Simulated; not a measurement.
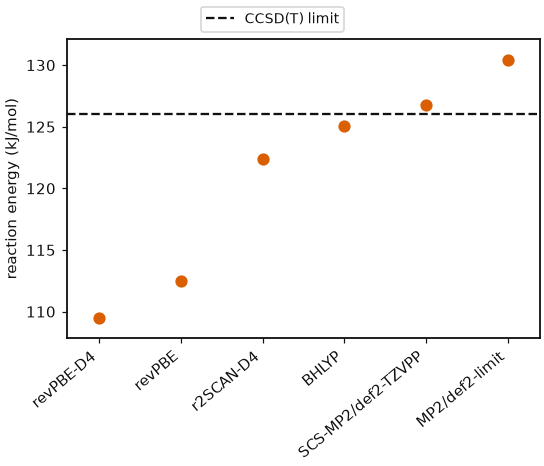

Electronic reaction energy of CH₅AlClNO (C[O][Al]([NH2])[Cl]) + C₂H₄O (C1CO1) → CH₄AlClO (C[O][AlH][Cl]) + C₂H₅NO (NC1CO1) (SMILES in brackets) at several levels (functionals in def2-TZVPP unless a basis is named), isolated molecules at PBE0-D4 triple-zeta geometries, minima by their frequencies, no zero-point or thermal terms. The line is frozen-core CCSD(T) at the basis limit (MP2 extrapolated from triple and quadruple zeta, plus CCSD(T) less MP2 in a smaller set). No dispersion term is added to revPBE and BHLYP. The distance of SCS-MP2/def2-TZVPP to the limit includes basis error.

What do zero-point energy and temperature add?

Zero-point change −3.7 kJ/mol; at 298.15 K and 1 bar the CCSD(T) limit plus thermal terms gives an enthalpy of reaction of 120.4 and a free energy of 121.8 kJ/mol (harmonic PBE0-D4 modes, ideal gas).

Give the values.

```tsv
level	kJ/mol	less CCSD(T) limit
revPBE-D4	109.5	−16.6
revPBE	112.5	−13.6
r2SCAN-D4	122.4	−3.7
BHLYP	125.1	−1.0
SCS-MP2/def2-TZVPP	126.8	0.7
MP2/def2-limit	130.4	4.4
CCSD(T) limit	126.1	0.0
```

Known limits of this run: one conformer of each flexible molecule.
